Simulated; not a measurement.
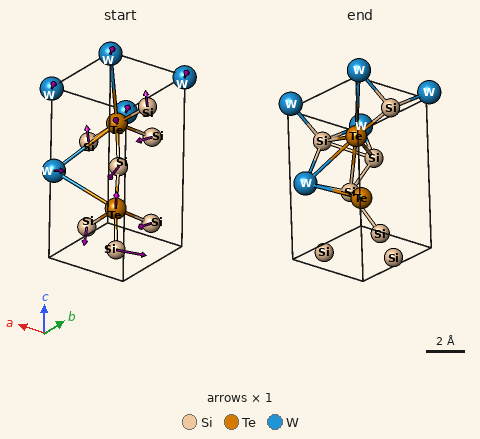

The structure of crystalline Si$_{3}$TeW (a generated structure, set up in P1) (coarse preliminary run) before (left) and after (right) a relaxation, at one scale. The purple arrows give the displacements (the part carried along by the change of the cell is left out), at their true length.

Style: ball-and-stick. Shown: the cell of the calculation, from a free direction.

These are results of DFT PBE, scalar-relativistic, plane waves, PAW, not measurements. Settings: plane-wave cutoff 420 eV; k-point mesh 4 × 4 × 2; occupations gaussian; smearing width 0.2 eV; no spin polarisation; cell and atoms relaxed; force threshold 0.025 eV/Å; at most 60 steps.

### What changed between the two?

The run was cut off at its time limit before the relaxation converged, so the last structure is only a point on the way. Over 14 geometry steps the energy falls by 1886 meV per atom. Largest force component: 2.4 eV/Å at the start, 0.42 eV/Å at the end. Pressure: −2.39 GPa at the start and −0.71 GPa at the end. The atom that moves furthest relative to the cell is a Si atom (1.68 Å along [−3 1 0]). By element the largest moves are Si 1.68 Å, Te 1.09 Å, W 0.75 Å. The volume changes by −17.2 %, with a 4.875 → 4.376 Å (−10.2 %), b 5.024 → 5.408 Å (+7.6 %), c 10.043 → 8.746 Å (−12.9 %), α 88.2° → 90.9°, β 91.2° → 86.2°, γ 91.6° → 99.9°. Some distances before and after: Si–Si 4.952 → 2.526 Å, Si–Te 5.409 → 3.337 Å, Si–Te 5.378 → 3.314 Å, Si–Te 2.409 → 3.918 Å. New bonds form: Si–Si (4.95 → 2.53 Å), Si–W (3.34 → 2.58 Å), Si–W (3.35 → 2.45 Å), Si–W (3.36 → 2.50 Å). Bonds break: Si–Te (2.38 → 3.57 Å), Si–Te (2.41 → 3.92 Å), Si–Te (2.43 → 3.35 Å). Among the angles between lasting bonds that change: Te–Si–Te 171.2° → 101.5°, Si–Te–Si 171.2° → 101.5°, Si–Te–Si 92.1° → 146.6°. The space group stays P1 (No. 1).

Run time: the PBE cell relaxation behind this (10 atoms in its input) was stopped at its time limit after 6.9 min of wall time on one thread of Arm Neoverse V1, with a peak memory of 0.53 GiB. Launch command: `dft run input.yaml --threads 1 --pin off --max-ram 2048MiB --backend cpu --events-out ev --progress --plain --runs-dir out`. The host was shared, and the program was a development build.
